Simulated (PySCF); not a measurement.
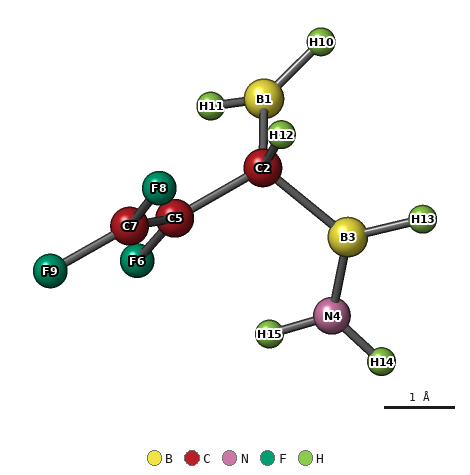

*The structure as given in the input (ball-and-stick view, seen at an oblique angle; atoms are numbered from 1 in the order of the input).*

Bond lengths as drawn: B–C 1.56 to 1.63 Å, B–H 1.17 Å, B–N 1.37 Å, C–C 1.33 to 1.48 Å, C–F 1.33 to 1.36 Å, C–H 1.09 Å and H–N 1.01 Å.

## NMR shielding calculation, with input and output: C₃H₆B₂F₃N

- system: C₃H₆B₂F₃N
- method: GIAO PBE0/6-31G* NMR shielding, non-relativistic, gas phase (PySCF 2.14.0)

The geometry comes from this level: GFN2-xTB. It belongs to a series of runs on one base structure; here: PBE0/6-31G*; guess atom; damp 0.2. Figures and captions count atoms from 1; the log counts them from 0 in places.

### Input file
```
{"job": {"kind": "nmr", "xc": "PBE0", "basis": "6-31G*", "pop": false, "scf": {"guess": "atom", "damp": 0.2}}, "charge": 0, "multiplicity": 1}
B      0.157171     1.752676     0.787373
C      0.200849     0.609943    -0.280355
B     -1.377937     0.254772    -0.462862
N     -1.964086    -0.716431     0.309508
C      1.003932    -0.579362     0.091941
F      0.766325    -1.130897     1.306596
C      1.930107    -1.159181    -0.662303
F      2.256039    -0.723300    -1.883027
F      2.660485    -2.226510    -0.337666
H     -0.174550     2.821431     0.456237
H      0.403646     1.531323     1.907076
H      0.552204     0.962558    -1.249515
H     -2.009580     0.834578    -1.256599
H     -2.928628    -0.990598     0.224723
H     -1.480391    -1.233013     1.026960
```

The first line tells a small driver script what to run in PySCF; the rest is the geometry in Å.

Run as:
```bash
OMP_NUM_THREADS=1 python <driver script> task.json out
```

### Log
```
damping 0.20 in the first 6 cycles
final grid: 134080 points
cycle   1  E = -521.0867512886  dE =  2.058e+00  |g| = 1.028e+00  |ddm| = 3.990e+00
cycle   2  E = -521.1511715979  dE = -6.442e-02  |g| = 8.481e-01  |ddm| = 1.386e+00
cycle   3  E = -521.1633497141  dE = -1.218e-02  |g| = 8.259e-01  |ddm| = 1.297e+00
cycle   4  E = -521.1486282019  dE =  1.472e-02  |g| = 8.482e-01  |ddm| = 1.312e+00
cycle   5  E = -521.1370418389  dE =  1.159e-02  |g| = 8.782e-01  |ddm| = 1.392e+00
cycle   6  E = -520.8440626648  dE =  2.930e-01  |g| = 1.392e+00  |ddm| = 1.887e+00
cycle   7  E = -520.3665263384  dE =  4.775e-01  |g| = 1.982e+00  |ddm| = 2.752e+00
cycle   8  E = -521.3169089970  dE = -9.504e-01  |g| = 1.124e-01  |ddm| = 1.649e+00
cycle   9  E = -521.3175561819  dE = -6.472e-04  |g| = 1.030e-01  |ddm| = 1.621e-01
cycle  10  E = -521.3198259476  dE = -2.270e-03  |g| = 1.604e-02  |ddm| = 9.439e-02
cycle  11  E = -521.3198740240  dE = -4.808e-05  |g| = 3.709e-03  |ddm| = 1.545e-02
cycle  12  E = -521.3198767770  dE = -2.753e-06  |g| = 1.629e-03  |ddm| = 4.567e-03
cycle  13  E = -521.3198773322  dE = -5.552e-07  |g| = 3.012e-04  |ddm| = 1.412e-03
cycle  14  E = -521.3198773485  dE = -1.633e-08  |g| = 1.168e-04  |ddm| = 3.270e-04
cycle  15  E = -521.3198773516  dE = -3.063e-09  |g| = 2.232e-05  |ddm| = 1.107e-04
cycle  16  E = -521.3198773517  dE = -1.173e-10  |g| = 9.706e-06  |ddm| = 3.084e-05
converged SCF energy = -521.3198773517

GIAO shielding tensors (ppm)
atom      isotropic    diamagn.    paramagn.     s11        s22        s33       span
  0 B       38.544     196.308    -157.764    -26.282     -0.192    142.106    168.388
  1 C      147.677     250.901    -103.224     98.355    157.529    187.146     88.792
  2 B       79.532     197.984    -118.452     51.124     61.272    126.200     75.076
  3 N      157.309     320.139    -162.830     58.207    182.708    231.012    172.805
  4 C       66.616     250.498    -183.881     32.693     69.456     97.699     65.006
  5 F      373.559     474.102    -100.543    321.776    373.942    424.958    103.181
  6 C       47.325     250.968    -203.642      1.655     64.058     76.263     74.608
  7 F      317.044     475.294    -158.250    276.772    322.588    351.772     75.001
  8 F      302.992     469.072    -166.080    288.597    302.816    317.562     28.965
  9 H       24.557      30.211      -5.654     18.084     27.063     28.523     10.439
 10 H       24.373      30.862      -6.489     16.692     27.438     28.990     12.298
 11 H       28.600      31.386      -2.786     23.667     30.989     31.144      7.478
 12 H       27.045      30.605      -3.561     26.050     26.895     28.189      2.139
 13 H       28.208      28.461      -0.253     23.906     24.904     35.813     11.907
 14 H       27.636      31.024      -3.387     21.673     28.965     32.271     10.598
```

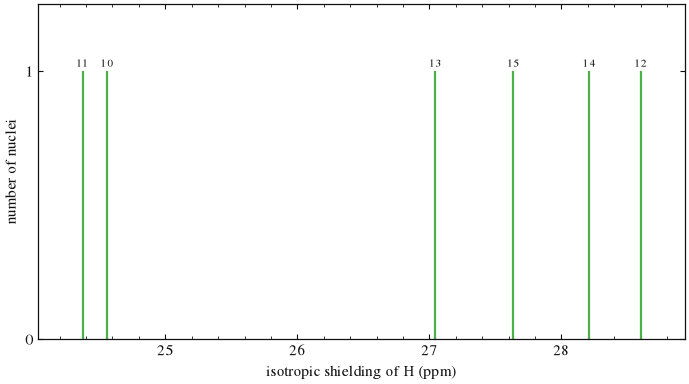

*Isotropic shieldings of the hydrogen nuclei in this fixed geometry, labelled by atom number; shielding grows to the right, so chemical shift grows to the left.*

The least shielded is H11 (24.4 ppm), the most shielded H12 (28.6 ppm).

### Key numbers

| quantity | value |
| --- | --- |
| outcome | converged |
| total energy | −521.319877 hartree |
| HOMO | −6.38 eV |
| LUMO | −1.31 eV |
| dipole moment | 2.37 D |
| isotropic shielding, B | 38.5 to 79.5 ppm |
| isotropic shielding, C | 47.3 to 147.7 ppm |
| isotropic shielding, N | 157.3 ppm |
| isotropic shielding, F | 303.0 to 373.6 ppm |
| isotropic shielding, H | 24.4 to 28.6 ppm |
| hardware | 1 CPU thread, shared host |
| wall time | 20 s |
| peak memory | 0.73 GiB |

### Remarks

Settings chosen away from the usual ones: PBE0/6-31G*; guess atom; damp 0.2.

Hardware: one thread of Arm Neoverse V1. The machine was shared with other jobs.
